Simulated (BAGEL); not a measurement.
**CH4BFSe (SMILES CB(F)[SeH]): HF/STO-3G (density fitting with qzvpp-jkfit)**

Aim: the vertical ionisation energy of CH4BFSe at HF/STO-3G (density fitting with qzvpp-jkfit), from 2 runs. 

The results are computed with BAGEL 1.2.2.

3 further runs of the same task are left out: 2 that didn't finish, 1 set aside as unsound or not needed.

**1. The molecule**

CH4BFSe: 8 atoms, total charge 0, spin state singlet. As SMILES, `CB(F)[SeH]`. The coordinates come from a PBE0-D4/def2-TZVP relaxation. This is one conformer, not always the lowest.

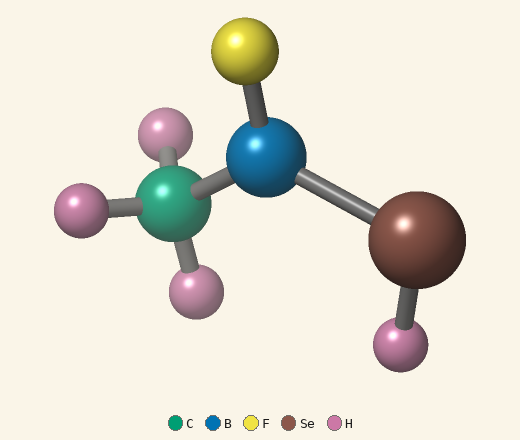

Viewed from a chosen angle; carbon teal, boron blue, fluorine yellow, selenium brown, hydrogen pink.

**2. The energy at HF/STO-3G (density fitting with qzvpp-jkfit)**

Input file input.json:

```json
{ "bagel": [

{
  "title": "molecule",
  "basis": "sto-3g",
  "df_basis": "qzvpp-jkfit",
  "angstrom": "true",
  "geometry": [
    { "atom": "C", "xyz": [       0.031600,       0.924800,      -0.033200 ] },
    { "atom": "B", "xyz": [       0.433300,      -0.535500,      -0.395600 ] },
    { "atom": "F", "xyz": [       1.392300,      -0.742200,      -1.294100 ] },
    { "atom": "Se", "xyz": [      -0.342700,      -2.163400,       0.345700 ] },
    { "atom": "H", "xyz": [      -0.308800,       1.440600,      -0.937900 ] },
    { "atom": "H", "xyz": [      -0.746600,       1.005800,       0.724100 ] },
    { "atom": "H", "xyz": [       0.915800,       1.469900,       0.314200 ] },
    { "atom": "H", "xyz": [      -1.283000,      -1.457200,       1.221200 ] }
  ]
},

{
  "title": "hf"
},

{
  "title": "print",
  "file": "orbitals.molden",
  "orbitals": "true"
}

]}
```

Launch:

```bash
BAGEL_NUM_THREADS=1 BAGEL input.json > input.out
```

The log of the run:

```text
* using 1 threads per process

  ===============================================================
  ===============================================================

  *** Geometry ***

  { "atom" : "C", "xyz" : [      0.059715,      1.747619,     -0.062739 ] },
  { "atom" : "B", "xyz" : [      0.818818,     -1.011948,     -0.747576 ] },
  { "atom" : "F", "xyz" : [      2.631066,     -1.402555,     -2.445495 ] },
  { "atom" : "Se", "xyz" : [     -0.647609,     -4.088233,      0.653278 ] },
  { "atom" : "H", "xyz" : [     -0.583547,      2.722339,     -1.772374 ] },
  { "atom" : "H", "xyz" : [     -1.410870,      1.900687,      1.368351 ] },
  { "atom" : "H", "xyz" : [      1.730611,      2.777708,      0.593752 ] },
  { "atom" : "H", "xyz" : [     -2.424519,     -2.753709,      2.307734 ] },

  Number of auxiliary basis functions:      565

  Since a DF basis is specified, we compute 2- and 3-index integrals:
    o Being stored without compression. Storage requirement is 0.006 GB

  Number of basis functions:       37
  Number of electrons      :       58

    * METHOD: MOLECULE                             0.22

  *** RHF ***

  === Nuclear Repulsion ===
   227.5668893675

      * DIIS with orbital gradients will be used.

  === RHF iteration (sto-3g) ===
      0      -2535.70726153          0.01319060           0.04
      1      -2535.78742550          0.00410306           0.04
      2      -2535.79429763          0.00073359           0.04
      3      -2535.79468680          0.00009138           0.04
      4      -2535.79469533          0.00002856           0.04
      5      -2535.79469618          0.00000662           0.04
      6      -2535.79469622          0.00000153           0.04
      7      -2535.79469622          0.00000035           0.04
      8      -2535.79469622          0.00000009           0.04
      9      -2535.79469622          0.00000003           0.04
     10      -2535.79469622          0.00000001           0.04
    * SCF iteration converged.

    * Permanent dipole moment:
           (    0.217882,    -0.706293,    -0.196230) a.u.

    * METHOD: HF                                   0.54

    * METHOD: PRINT                                0.00

  ===============================================================
```

It took 0.93 s on 1 thread of Arm Neoverse V2, shared host; peak memory 0.081 GiB.

**3. The doublet cation**

Input file hf.json:

```json
{ "bagel" : [

{
  "title" : "molecule",
  "basis" : "sto-3g",
  "df_basis" : "qzvpp-jkfit",
  "angstrom" : true,
  "geometry" : [
    { "atom" : "C", "xyz" : [       0.031600,       0.924800,      -0.033200 ] },
    { "atom" : "B", "xyz" : [       0.433300,      -0.535500,      -0.395600 ] },
    { "atom" : "F", "xyz" : [       1.392300,      -0.742200,      -1.294100 ] },
    { "atom" : "Se", "xyz" : [      -0.342700,      -2.163400,       0.345700 ] },
    { "atom" : "H", "xyz" : [      -0.308800,       1.440600,      -0.937900 ] },
    { "atom" : "H", "xyz" : [      -0.746600,       1.005800,       0.724100 ] },
    { "atom" : "H", "xyz" : [       0.915800,       1.469900,       0.314200 ] },
    { "atom" : "H", "xyz" : [      -1.283000,      -1.457200,       1.221200 ] }
  ]
},

{
  "title" : "uhf",
  "charge" : 1,
  "nopen" : 1
},

{
  "title" : "print",
  "file" : "orbitals.molden",
  "orbitals" : true
}

]}
```

Launch:

```bash
BAGEL_NUM_THREADS=1 BAGEL hf.json > hf.out
```

The log of the run:

```text
* using 1 threads per process

  ===============================================================
  ===============================================================

  *** Geometry ***

  { "atom" : "C", "xyz" : [      0.059715,      1.747619,     -0.062739 ] },
  { "atom" : "B", "xyz" : [      0.818818,     -1.011948,     -0.747576 ] },
  { "atom" : "F", "xyz" : [      2.631066,     -1.402555,     -2.445495 ] },
  { "atom" : "Se", "xyz" : [     -0.647609,     -4.088233,      0.653278 ] },
  { "atom" : "H", "xyz" : [     -0.583547,      2.722339,     -1.772374 ] },
  { "atom" : "H", "xyz" : [     -1.410870,      1.900687,      1.368351 ] },
  { "atom" : "H", "xyz" : [      1.730611,      2.777708,      0.593752 ] },
  { "atom" : "H", "xyz" : [     -2.424519,     -2.753709,      2.307734 ] },

  Number of auxiliary basis functions:      565

  Since a DF basis is specified, we compute 2- and 3-index integrals:
    o Being stored without compression. Storage requirement is 0.006 GB

  Number of basis functions:       37
  Number of electrons      :       58

    * METHOD: MOLECULE                             0.22

  *** Open-shell HF ***

  === Nuclear Repulsion ===
   227.5668893675

      * DIIS with orbital gradients will be used.

  === UHF iteration (sto-3g) ===
      0      -2535.44810192          0.02735710           0.07
      1      -2535.52887002          0.01068073           0.07
      2      -2535.53870243          0.00386652           0.07
      3      -2535.54014185          0.00047506           0.07
      4      -2535.54027437          0.00005933           0.07
      5      -2535.54029975          0.00001698           0.07
      6      -2535.54030871          0.00000875           0.07
      7      -2535.54031220          0.00000660           0.07
      8      -2535.54031455          0.00000390           0.07
      9      -2535.54031501          0.00000152           0.07
     10      -2535.54031500          0.00000047           0.07
     11      -2535.54031501          0.00000029           0.07
     12      -2535.54031502          0.00000022           0.07
     13      -2535.54031502          0.00000013           0.07
     14      -2535.54031502          0.00000005           0.07
     15      -2535.54031502          0.00000003           0.07
     16      -2535.54031502          0.00000002           0.07
     17      -2535.54031502          0.00000001           0.07
    * SCF iteration converged.

    * S^2 (UHF) is 0.7571

    * Permanent dipole moment:
           (    0.706766,    -0.152416,    -0.658664) a.u.

    * METHOD: UHF                                  1.40

    * METHOD: PRINT                                0.00

  ===============================================================
```

Run time: 1.8 s. Hardware: 1 thread of Arm Neoverse V2, shared host; peak memory 0.081 GiB.

**4. Outcome**

Level: HF/STO-3G (density fitting with qzvpp-jkfit).

| quantity | value |
| --- | --- |
| singlet CH4BFSe: total energy | -2535.79470 Eh |
| singlet CH4BFSe: dipole moment | 1.94 D |
| singlet CH4BFSe: HOMO energy | -7.62 eV |
| singlet CH4BFSe: LUMO energy | 7.57 eV |
| singlet CH4BFSe: HOMO–LUMO gap | 15.19 eV |
| doublet cation: total energy | -2535.54032 Eh |
| doublet cation: ⟨S²⟩ | 0.757 |
| vertical ionisation energy (to the doublet cation) | 6.922 eV |

What this shows: Removing an electron at fixed nuclei costs 6.92 eV (160 kcal/mol). The negative HOMO energy of the first species, 7.62 eV, lies 0.70 eV above that difference. In a minimal basis such a difference can be off by several eV, whatever the method.
